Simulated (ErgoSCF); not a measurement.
**CH6N2 (methylhydrazine) at PBE0/cc-pVDZ**

What is the energy change on altering one bond length of CH6N2 (methylhydrazine) at PBE0/cc-pVDZ? 

The results are computed with ErgoSCF 3.8.

16 further runs of the same task are left out: 4 that didn't finish, 12 set aside as unsound or not needed.

## Step 1: The system as given

CH6N2 has 9 atoms, charge 0, and is taken as a singlet. SMILES: `CNN`. Geometry: relaxed at PBE0-D4/def2-TZVP. This is one conformer, not always the lowest.

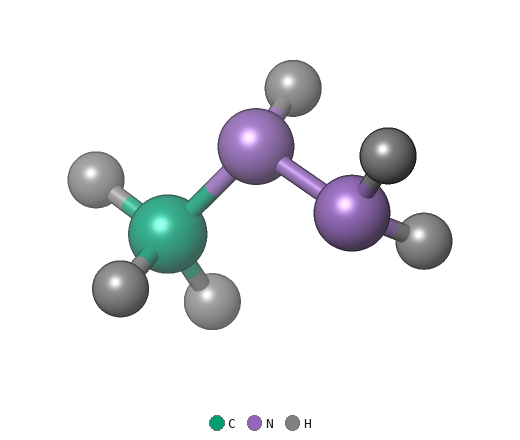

The structure, seen from a chosen angle (carbon teal, nitrogen purple, hydrogen grey).

## Step 2: A single-point energy at PBE0/cc-pVDZ

The input, input.ego:

```
set_nthreads(1)
molecule_inline Angstrom
C       -0.632300       0.772800      -0.416900
N        0.617000       0.174400      -0.007000
N        0.386900      -0.878100       0.905200
H       -1.339400       0.063700      -0.877000
H       -0.423200       1.566400      -1.138500
H       -1.118900       1.213000       0.454700
H        1.126500      -0.146800      -0.824300
H        0.164900      -1.755100       0.439600
H        1.218500      -1.010300       1.464200
EOF
charge = 0
tmpdir = "."
scf.output_mulliken_pop = 1
scf.max_number_of_iterations = 120
XC.angint = 41
basis = "cc-pVDZ"
XC.radint = 1e-11
scf.use_diagonalization = 1
XC.sparse_mode = 0
run "PBE0"
```

The basis set cc-pVDZ is read from a file made from the Basis Set Exchange's data (not shown).

Launch:

```bash
$ ergo input.ego
```

Log:

```text
[...]
INDF Weighted mixed functional:
[...]
INSC Energy   1 =        -53.30603923550
[...]
INDE E_LUMO =          0.06869823154
[...]
INSC Energy  16 =       -151.00072604122  ( diff     -0.000000000000796 )
[...]
RESC CONVERGED after  16 iterations.
RESC FINAL ENERGY:       -151.00072604122
[...]
INSC SCF: dipole_moment_x [atomic units] =       0.24443650
INSC SCF: dipole_moment_y [atomic units] =      -0.49783892
INSC SCF: dipole_moment_z [atomic units] =      -0.47707042
[...]
```

It took 34 s on 1 thread of Arm Neoverse V1, shared host; peak memory 0.26 GiB.

## Step 3: The distorted shape, same level

The input, input.xyz:

```xyz
9

C     -0.521293     1.211327    -0.184086
N      0.728007     0.612927     0.225814
N      0.497907    -0.439573     1.138014
H     -1.228393     0.502227    -0.644186
H     -0.312193     2.004927    -0.905686
H     -1.007893     1.651527     0.687514
H      1.237507     0.291727    -0.591486
H      0.164900    -1.755100     0.439600
H      1.329507    -0.571773     1.697014
```

The input, job.ego:

```
# CH6N2
set_nthreads(1)
basis = "cc-pVDZ"
tmpdir = "."
scf.max_number_of_iterations = 120
scf.output_mulliken_pop = 1
scf.use_diagonalization = 1
XC.sparse_mode = 0
XC.angint = 41
XC.radint = 1e-11
molecule "input.xyz"
run "PBE0"
```

The basis set cc-pVDZ is read from a file made from the Basis Set Exchange's data (not shown).

Launch:

```bash
$ ergo job.ego
```

Log:

```text
[...]
INDF Weighted mixed functional:
[...]
INSC Energy   1 =        -52.65184158346
[...]
INDE E_LUMO =         -0.01429475502
[...]
INSC Energy  17 =       -150.92865734258  ( diff     -0.000000000001080 )
[...]
RESC CONVERGED after  17 iterations.
RESC FINAL ENERGY:       -150.92865734258
[...]
INSC SCF: dipole_moment_x [atomic units] =       0.31513304
INSC SCF: dipole_moment_y [atomic units] =      -0.09856708
INSC SCF: dipole_moment_z [atomic units] =      -0.51719894
[...]
```

It took 36 s on 1 thread of Arm Neoverse V1, shared host; peak memory 0.26 GiB.

## Step 4: Outcome

Level: PBE0/cc-pVDZ.

| quantity | value |
| --- | --- |
| first shape: total energy | -151.00073 Eh |
| first shape: dipole moment | 1.86 D |
| distorted shape: total energy | -150.92866 Eh |
| distorted shape: dipole moment | 1.56 D |
| energy change with the N3–H8 bond stretched from 1.017 to 1.526 Å | 1.961 eV |

What this shows: One bond (distorted shape) is far stretched, which a spin-restricted single reference describes badly; a broken-symmetry solution may lie lower. With the N3–H8 bond stretched from 1.017 to 1.526 Å the energy rises by 1.96 eV (189 kJ/mol). The first shape isn't relaxed at this level, so the change isn't measured from a minimum. A restricted reference can't describe the breaking bond well at this length. Mulliken charges (distorted shape) run from -0.23 on N3 to +0.12 on H9; they depend strongly on the basis.
